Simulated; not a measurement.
Single-point calculation of CBF2

The run: single-point calculation of CBF2, multiplicity 2. Method and program: HF/def2-SVP, UHF.

The geometry was optimised with B3LYP/def2-SVP.

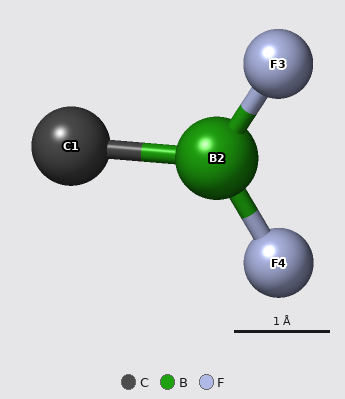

Figure 1. The structure (ball-and-stick view, seen at a tilt; atoms are numbered from 1 in the order of the input).

**Summary**

```json
{"quantity": "outcome", "value": "converged"}
{"quantity": "total energy", "value": "−261.186355 hartree"}
{"quantity": "basis functions", "value": "56"}
{"quantity": "⟨S²⟩", "value": "1.318"}
{"quantity": "SCF solution under orbital rotations", "value": "stable"}
{"quantity": "hardware", "value": "1 thread of Arm Neoverse V2, 112 GiB of memory available, shared host"}
{"quantity": "wall time", "value": "1.9 s"}
{"quantity": "peak memory", "value": "0.093 GiB"}
```

**Notes**

⟨S²⟩ is 1.32 against 0.75 for a pure state: the solution is spin-contaminated.

**Input**
```yaml
crystal:
  periodic: [false, false, false]
  atoms:
    - {symbol: C, position_ang: [-0.327224, 0.825112, 0.368550]}
    - {symbol: B, position_ang: [0.211486, -0.517163, -0.233800]}
    - {symbol: F, position_ang: [1.464982, -0.880940, -0.026362]}
    - {symbol: F, position_ang: [-0.584144, -1.290309, -0.950989]}
basis:
  gaussian: {orbitals: def2-SVP}
hamiltonian: {xc: hf}
magnetization: {spin_polarized: true, initial_magnetization: 1}
```

Launch command:
```bash
dft run job.yaml --threads 1 --pin off --max-ram 3480MiB --events-out events.jsonl --progress --plain --runs-dir runs
```

**What the program printed**
```
Functional definition: HF
  name "HF"
  exchange = exact_x
  correlation = 0
541 factors; integrals over basis functions are off by at most 7.1e-4 eV
mean field evaluation 1: about -7104.5863 eV, gradient 2.2e1 eV
mean field evaluation 2: about -7104.6523 eV, gradient 2.2e1 eV
mean field evaluation 4: about -7106.9067 eV, gradient 2.2e0 eV
mean field evaluation 8: about -7106.9654 eV, gradient 2.6e-1 eV
mean field evaluation 16: about -7106.9667 eV, gradient 6.5e-4 eV
mean field evaluation 32: about -7107.2427 eV, gradient 1.1e-5 eV
mean field evaluation 64: about -7107.0756 eV, gradient 5.7e-1 eV
mean field evaluation 96: about -7104.1167 eV, gradient 2.2e1 eV
mean field evaluation 128: about -7107.1227 eV, gradient 3.8e-1 eV
mean field evaluation 160: about -7106.7847 eV, gradient 9.0e-1 eV
mean field evaluation 192: about -7106.9667 eV, gradient 9.1e-3 eV
mean field -7107.24277672 eV, -261.1863545825 hartree, gradient 4.0e-6 eV, S^2 1.318157; 3 other end points of the search recorded, 0 dependent functions left out
reference -7107.24277672 eV, -261.1863545825 hartree; 15, 14 occupied and 41, 42 virtual orbitals, 541 factors
Total energy: -7107.24277672 eV, -261.1863545825 hartree
```
